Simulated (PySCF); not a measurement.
# CuF₅ (-2): ligand-field states

What do calculations give for the ligand-field states of CuF₅ (-2)?

Programs: PySCF 2.14.0, with routines of our own; each step states its level. All values are computed. Atoms count from 0.

### 1 The starting structure

6 atoms, charge -2, states of the metal's open shell are computed; geometry from: model geometry, bond lengths from ionic radii.

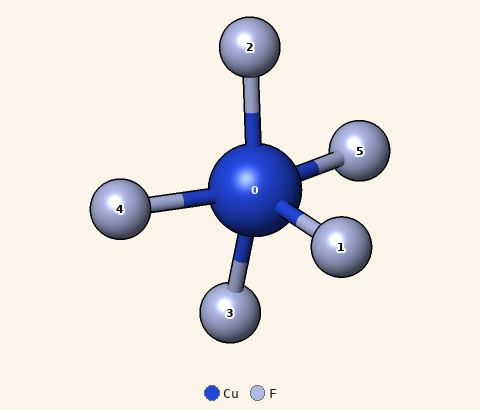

The starting geometry (copper blue, fluorine light blue); sticks join atoms by distance alone.

### 2 Ligand-field states: state-averaged CASSCF in water

Job settings and geometry (Å):

```
{"job": {"kind": "lf", "basis": {"metal": "x2c-TZVPall", "ligand": "x2c-SVPall"}, "nevpt": true, "solvent": "water"}, "charge": -2, "metal": "Cu", "open_shell": "d8"}
Cu     0.000000     0.000000     0.000000
F      0.000000     0.000000     1.780000
F      1.752958     0.000000    -0.309094
F     -1.752958     0.000000    -0.309094
F      0.000000     1.752958    -0.309094
F     -0.000000    -1.752958    -0.309094
```

Method: state-averaged CASSCF of the metal d shell, SC-NEVPT2 on the averaged canonical orbitals, state-interaction spin-orbit coupling.

Command:

```console
> OMP_NUM_THREADS=1 python lf_run.py task.json out
```

The driver reads the jobs from task.json and runs them one after another.

Log:

```text
basis functions 118, electrons 76, active (8e, 5o)
stage 1: DIIS on the effective Fock matrix, level shift 0.30
cycle   1  E = -2140.0168585069  dE = -2.140e+03  max|g| = 4.505e+00
cycle   2  E = -2146.2057273168  dE = -6.189e+00  max|g| = 2.827e+00
cycle   3  E = -2146.8783259139  dE = -6.726e-01  max|g| = 3.068e+00
cycle   4  E = -2149.9886463056  dE = -3.110e+00  max|g| = 4.284e-01
cycle   5  E = -2150.3702120700  dE = -3.816e-01  max|g| = 2.571e-01
cycle   6  E = -2150.4298803543  dE = -5.967e-02  max|g| = 1.258e-01
cycle   7  E = -2150.4660217008  dE = -3.614e-02  max|g| = 1.629e-01
cycle   8  E = -2150.5363274918  dE = -7.031e-02  max|g| = 1.199e-01
cycle   9  E = -2150.5705095221  dE = -3.418e-02  max|g| = 1.644e-01
cycle  10  E = -2150.5619079681  dE =  8.602e-03  max|g| = 8.363e-02
cycle  11  E = -2150.4739750642  dE =  8.793e-02  max|g| = 1.216e-01
cycle  12  E = -2150.3433814894  dE =  1.306e-01  max|g| = 2.515e-01
cycle  13  E = -2150.1499476662  dE =  1.934e-01  max|g| = 4.531e-01
cycle  14  E = -2149.9492357131  dE =  2.007e-01  max|g| = 6.453e-01
cycle  15  E = -2149.7213058757  dE =  2.279e-01  max|g| = 8.290e-01
stage 2: quasi-Newton rotations from the point of smallest gradient
cycle  17  E = -2150.5966618960  dE = -3.475e-02  max|g| = 3.227e-02
cycle  18  E = -2150.5983285975  dE = -1.667e-03  max|g| = 2.414e-02
cycle  19  E = -2150.5989579360  dE = -6.293e-04  max|g| = 6.411e-03
cycle  20  E = -2150.5989800380  dE = -2.210e-05  max|g| = 4.333e-03
cycle  21  E = -2150.5989934847  dE = -1.345e-05  max|g| = 4.481e-04
cycle  22  E = -2150.5989939145  dE = -4.299e-07  max|g| = 2.261e-04
cycle  23  E = -2150.5989939747  dE = -6.017e-08  max|g| = 3.040e-05
cycle  24  E = -2150.5989939763  dE = -1.586e-09  max|g| = 7.982e-06
converged average energy = -2150.5989939763

 mult deg   label        CASSCF/cm-1   NEVPT2/cm-1
   3   1   3B1                 0.0           0.0
   1   1   1A1             13970.4        8496.3
   3   2   3E               6684.9       10469.3
   1   1   1B1             18599.1       16416.2
   3   1   3A2             13903.8       19813.1
   3   1   3B2             13779.4       21556.4
   1   2   1E              24686.4       26362.9
   3   2   3E              17938.6       27446.9
   1   1   1A2             29459.7       31131.6
   3   1   3A2             30120.0       35794.8
   1   1   1A1             34403.3       36864.0
   1   1   1B2             32060.0       37953.3
   3   2   3E              34280.5       39672.1
   1   2   1E              38489.0       43361.7
   1   1   1A1             42774.7       50804.5
   1   1   1B1             43101.7       50829.4
   1   2   1E              43281.1       51235.8
   1   1   1B2             44152.9       51777.3
   1   1   1A1             77931.5       76595.8

spin-orbit levels / cm-1
      0.00  x1  3B1 0.99
     19.95  x2  3B1 0.99
   8215.62  x1  1A1 0.85 3E 0.15
  10025.68  x1  3E 1.00
  10265.74  x1  3E 0.84 1A1 0.14
  10592.96  x2  3E 0.99
  10959.98  x1  3E 0.98
  11174.15  x1  3E 0.99
  16497.47  x1  1B1 0.95
  19916.61  x2  3A2 0.98
  19949.50  x1  3A2 0.96
  21567.66  x1  3B2 0.94 3E 0.04
  21577.41  x2  3B2 0.98
  26184.24  x2  1E 0.86 3E 0.13
  27297.01  x1  3E 0.98
  27347.15  x1  3E 0.96
  27854.25  x1  3E 1.00
  27965.86  x2  3E 0.84 1E 0.13
  28095.11  x1  3E 0.96 3B2 0.04
  31347.02  x1  1A2 0.98
  35849.81  x1  3A2 0.93 1A1 0.04
  35963.05  x2  3A2 0.98
  37082.07  x1  1A1 0.92 3A2 0.05
  37286.94  x1  1B2 0.72 3E 0.28
  39479.52  x1  3E 1.00
  39859.11  x2  3E 0.98
  40164.24  x1  3E 1.00
  40222.37  x1  3E 0.96
  40296.63  x1  3E 0.72 1B2 0.28
  43582.05  x2  1E 0.99
```

Run time: 5.9 s. Hardware: 1 thread of Arm Neoverse V2, shared host; peak memory 0.33 GiB.

In short:

| quantity | value |
| --- | --- |
| spin-orbit constant ζ | 832 cm⁻¹ |

Powder susceptibility:

| T (K) | χT (cm³ K/mol) | μ(eff) |
| --- | --- | --- |
| 2 | 0.176 | 1.19 |
| 5 | 0.438 | 1.87 |
| 10 | 0.801 | 2.53 |
| 20 | 1.089 | 2.95 |
| 30 | 1.164 | 3.05 |
| 50 | 1.204 | 3.10 |
| 75 | 1.218 | 3.12 |
| 100 | 1.224 | 3.13 |
| 150 | 1.231 | 3.14 |
| 200 | 1.238 | 3.15 |
| 250 | 1.244 | 3.15 |
| 300 | 1.249 | 3.16 |

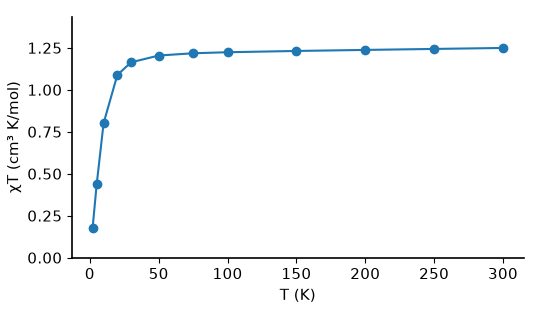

χT against temperature.

### 3 Ligand-field states: state-averaged CASSCF (apical angle at 90°) in water

Job settings and geometry (Å):

```
{"job": {"kind": "lf", "basis": {"metal": "x2c-TZVPall", "ligand": "x2c-SVPall"}, "nevpt": true, "solvent": "water", "reuse": true}, "charge": -2, "metal": "Cu", "open_shell": "d8"}
Cu     0.000000     0.000000     0.000000
F      0.000000     0.000000     1.780000
F      1.780000     0.000000     0.000000
F     -1.780000     0.000000     0.000000
F      0.000000     1.780000     0.000000
F     -0.000000    -1.780000     0.000000
```

With the program's defaults for keys left out, this is: state-averaged CASSCF of the metal d shell, SC-NEVPT2 on the averaged canonical orbitals, state-interaction spin-orbit coupling.

Log:

```text
basis functions 118, electrons 76, active (8e, 5o)
start from the orbitals of the previous structure
stage 1: DIIS on the effective Fock matrix, level shift 0.30
cycle   1  E = -2148.2867600703  dE = -2.148e+03  max|g| = 3.347e+00
cycle   2  E = -2150.1443398406  dE = -1.858e+00  max|g| = 7.220e-01
cycle   3  E = -2150.3792653927  dE = -2.349e-01  max|g| = 6.069e-01
cycle   4  E = -2150.5313822331  dE = -1.521e-01  max|g| = 2.027e-01
cycle   5  E = -2150.5031194476  dE =  2.826e-02  max|g| = 9.020e-02
cycle   6  E = -2150.5148143972  dE = -1.169e-02  max|g| = 8.526e-02
cycle   7  E = -2150.4630879246  dE =  5.173e-02  max|g| = 1.320e-01
cycle   8  E = -2150.2941922836  dE =  1.689e-01  max|g| = 3.049e-01
cycle   9  E = -2150.0806369375  dE =  2.136e-01  max|g| = 5.607e-01
cycle  10  E = -2149.8804803449  dE =  2.002e-01  max|g| = 7.866e-01
cycle  11  E = -2149.7019494062  dE =  1.785e-01  max|g| = 9.443e-01
cycle  12  E = -2149.6697266265  dE =  3.222e-02  max|g| = 9.125e-01
cycle  13  E = -2149.6759225620  dE = -6.196e-03  max|g| = 8.543e-01
cycle  14  E = -2149.6875494131  dE = -1.163e-02  max|g| = 8.637e-01
cycle  15  E = -2149.7846699022  dE = -9.712e-02  max|g| = 8.093e-01
stage 2: quasi-Newton rotations from the point of smallest gradient
cycle  17  E = -2150.5721439218  dE = -5.733e-02  max|g| = 2.611e-02
cycle  18  E = -2150.5733038883  dE = -1.160e-03  max|g| = 2.643e-02
cycle  19  E = -2150.5736498630  dE = -3.460e-04  max|g| = 6.124e-03
cycle  20  E = -2150.5736711581  dE = -2.130e-05  max|g| = 1.414e-03
cycle  21  E = -2150.5736728731  dE = -1.715e-06  max|g| = 4.797e-04
cycle  22  E = -2150.5736730864  dE = -2.133e-07  max|g| = 8.166e-05
cycle  23  E = -2150.5736731047  dE = -1.832e-08  max|g| = 2.850e-05
cycle  24  E = -2150.5736731063  dE = -1.588e-09  max|g| = 1.075e-05
cycle  25  E = -2150.5736731065  dE = -2.092e-10  max|g| = 3.305e-06
converged average energy = -2150.5736731065

 mult deg   label        CASSCF/cm-1   NEVPT2/cm-1
   3   1   3B1                 0.0           0.0
   1   1   1A1             13896.1        8959.9
   3   2   3E               8254.8       13624.4
   1   1   1B1             18570.9       16333.0
   3   1   3A2             15189.7       21633.6
   3   1   3B2             14258.7       22193.6
   1   2   1E              26259.2       29556.0
   3   2   3E              19885.7       30745.2
   1   1   1A2             29696.6       32174.0
   1   1   1A1             34611.3       36655.4
   1   1   1B2             32733.5       38875.3
   3   1   3A2             32547.8       40915.3
   3   2   3E              36129.9       42849.3
   1   2   1E              40202.4       46125.2
   1   1   1A1             44515.9       53788.2
   1   2   1E              45399.3       55018.3
   1   1   1B1             46646.3       56853.7
   1   1   1B2             47426.8       57422.9
   1   1   1A1             80256.0       80878.0

spin-orbit levels / cm-1
      0.00  x1  3B1 0.99
     10.96  x2  3B1 0.99
   8840.14  x1  1A1 0.96 3E 0.03
  13155.51  x1  3E 1.00
  13212.40  x1  3E 0.96
  13704.93  x2  3E 0.99
  13925.25  x1  3E 0.89 1B1 0.11
  14278.84  x1  3E 0.99
  16575.51  x1  1B1 0.87 3E 0.11
  21728.51  x2  3A2 0.97
  21780.73  x1  3A2 0.97
  22230.03  x2  3B2 0.97
  22241.10  x1  3B2 0.97
  29382.31  x2  1E 0.87 3E 0.12
  30498.59  x1  3E 0.93 1A2 0.07
  30519.07  x1  3E 0.95
  31117.34  x1  3E 1.00
  31168.37  x2  3E 0.86 1E 0.12
  31285.74  x1  3E 0.98
  32442.18  x1  1A2 0.93 3E 0.07
  36885.11  x1  1A1 0.96
  38597.44  x1  1B2 0.90 3E 0.10
  40984.83  x1  3A2 0.96 3E 0.03
  40999.84  x2  3A2 0.95
  42637.20  x1  3E 1.00
  43035.24  x2  3E 0.97
  43041.07  x1  3E 0.90 1B2 0.10
  43309.87  x1  3E 1.00
  43363.74  x1  3E 0.96 3A2 0.03
  46340.06  x2  1E 0.98
```

It took 4.7 s on 1 thread of Arm Neoverse V2, shared host; peak memory 0.33 GiB.

In short:

| quantity | value |
| --- | --- |
| spin-orbit constant ζ | 835 cm⁻¹ |

Powder susceptibility:

| T (K) | χT (cm³ K/mol) | μ(eff) |
| --- | --- | --- |
| 2 | 0.305 | 1.56 |
| 20 | 1.141 | 3.02 |
| 100 | 1.185 | 3.08 |
| 300 | 1.204 | 3.10 |

### 4 Ligand-field states: state-averaged CASSCF (apical angle at 95°) in water

Job settings and geometry (Å):

```
{"job": {"kind": "lf", "basis": {"metal": "x2c-TZVPall", "ligand": "x2c-SVPall"}, "nevpt": true, "solvent": "water", "reuse": true}, "charge": -2, "metal": "Cu", "open_shell": "d8"}
Cu     0.000000     0.000000     0.000000
F      0.000000     0.000000     1.780000
F      1.773227     0.000000    -0.155137
F     -1.773227     0.000000    -0.155137
F      0.000000     1.773227    -0.155137
F     -0.000000    -1.773227    -0.155137
```

Level: state-averaged CASSCF of the metal d shell, SC-NEVPT2 on the averaged canonical orbitals, state-interaction spin-orbit coupling.

Log:

```text
basis functions 118, electrons 76, active (8e, 5o)
start from the orbitals of the previous structure
stage 1: DIIS on the effective Fock matrix, level shift 0.30
cycle   1  E = -2149.9069921539  dE = -2.150e+03  max|g| = 1.936e+00
cycle   2  E = -2150.3655483796  dE = -4.586e-01  max|g| = 3.317e-01
cycle   3  E = -2150.4700975159  dE = -1.045e-01  max|g| = 5.113e-01
cycle   4  E = -2150.5491938003  dE = -7.910e-02  max|g| = 1.936e-01
cycle   5  E = -2150.5612348540  dE = -1.204e-02  max|g| = 7.777e-02
cycle   6  E = -2150.5632736774  dE = -2.039e-03  max|g| = 6.363e-02
cycle   7  E = -2150.5258164968  dE =  3.746e-02  max|g| = 9.568e-02
cycle   8  E = -2150.4422840698  dE =  8.353e-02  max|g| = 1.972e-01
cycle   9  E = -2150.3741467109  dE =  6.814e-02  max|g| = 2.868e-01
cycle  10  E = -2150.2886095426  dE =  8.554e-02  max|g| = 3.929e-01
cycle  11  E = -2150.1993837544  dE =  8.923e-02  max|g| = 4.904e-01
cycle  12  E = -2150.0543570985  dE =  1.450e-01  max|g| = 6.277e-01
cycle  13  E = -2149.8712765662  dE =  1.831e-01  max|g| = 7.756e-01
cycle  14  E = -2149.7164767607  dE =  1.548e-01  max|g| = 8.794e-01
cycle  15  E = -2149.6478879962  dE =  6.859e-02  max|g| = 9.789e-01
stage 2: quasi-Newton rotations from the point of smallest gradient
cycle  17  E = -2150.5902450145  dE = -2.697e-02  max|g| = 4.298e-02
cycle  18  E = -2150.5905739296  dE = -3.289e-04  max|g| = 4.543e-02
cycle  19  E = -2150.5916269777  dE = -1.053e-03  max|g| = 2.877e-03
cycle  20  E = -2150.5916352239  dE = -8.246e-06  max|g| = 7.813e-04
cycle  21  E = -2150.5916357420  dE = -5.181e-07  max|g| = 2.657e-04
cycle  22  E = -2150.5916358180  dE = -7.596e-08  max|g| = 6.191e-05
cycle  23  E = -2150.5916358239  dE = -5.898e-09  max|g| = 2.124e-05
cycle  24  E = -2150.5916358243  dE = -4.661e-10  max|g| = 8.117e-06
converged average energy = -2150.5916358243

 mult deg   label        CASSCF/cm-1   NEVPT2/cm-1
   3   1   3B1                 0.0           0.0
   1   1   1A1             13845.6        8569.7
   3   2   3E               7609.4       12180.0
   1   1   1B1             18632.8       16409.2
   3   1   3A2             14675.2       20707.3
   3   1   3B2             14128.1       21946.0
   1   2   1E              25617.4       28100.9
   3   2   3E              19158.0       29349.1
   1   1   1A2             29532.4       31520.2
   1   1   1A1             34644.9       36970.2
   1   1   1B2             32586.9       38576.6
   3   1   3A2             31570.0       38693.2
   3   2   3E              35482.3       41542.9
   1   2   1E              39650.7       45111.1
   1   1   1A1             43862.5       52455.9
   1   2   1E              44587.0       53337.4
   1   1   1B1             45295.7       54319.8
   1   1   1B2             46170.7       55019.6
   1   1   1A1             79376.1       79030.0

spin-orbit levels / cm-1
      0.00  x1  3B1 0.99
     14.46  x2  3B1 0.99
   8417.85  x1  1A1 0.95 3E 0.05
  11719.28  x1  3E 1.00
  11817.54  x1  3E 0.94 1A1 0.05
  12277.81  x2  3E 0.99
  12600.39  x1  3E 0.95 1B1 0.04
  12856.62  x1  3E 0.99
  16545.52  x1  1B1 0.93 3E 0.05
  20808.75  x2  3A2 0.98
  20853.23  x1  3A2 0.97
  21975.75  x2  3B2 0.98
  21982.92  x1  3B2 0.96
  27936.38  x2  1E 0.87 3E 0.12
  29150.76  x1  3E 0.96 1A2 0.04
  29182.02  x1  3E 0.96
  29734.24  x1  3E 1.00
  29797.54  x2  3E 0.86 1E 0.11
  29927.33  x1  3E 0.97
  31758.79  x1  1A2 0.96 3E 0.04
  37137.13  x1  1A1 0.95
  38175.05  x1  1B2 0.84 3E 0.15
  38813.90  x1  3A2 0.96
  38819.53  x2  3A2 0.97
  41336.97  x1  3E 1.00
  41722.69  x2  3E 0.98
  41873.58  x1  3E 0.84 1B2 0.15
  42016.85  x1  3E 1.00
  42062.70  x1  3E 0.97
  45325.15  x2  1E 0.99
```

Run time: 4.6 s. Hardware: 1 thread of Arm Neoverse V2, shared host; peak memory 0.32 GiB.

In short:

| quantity | value |
| --- | --- |
| spin-orbit constant ζ | 834 cm⁻¹ |

Powder susceptibility:

| T (K) | χT (cm³ K/mol) | μ(eff) |
| --- | --- | --- |
| 2 | 0.236 | 1.37 |
| 20 | 1.127 | 3.00 |
| 100 | 1.201 | 3.10 |
| 300 | 1.222 | 3.13 |

(Part 1 of 2 ends here.)
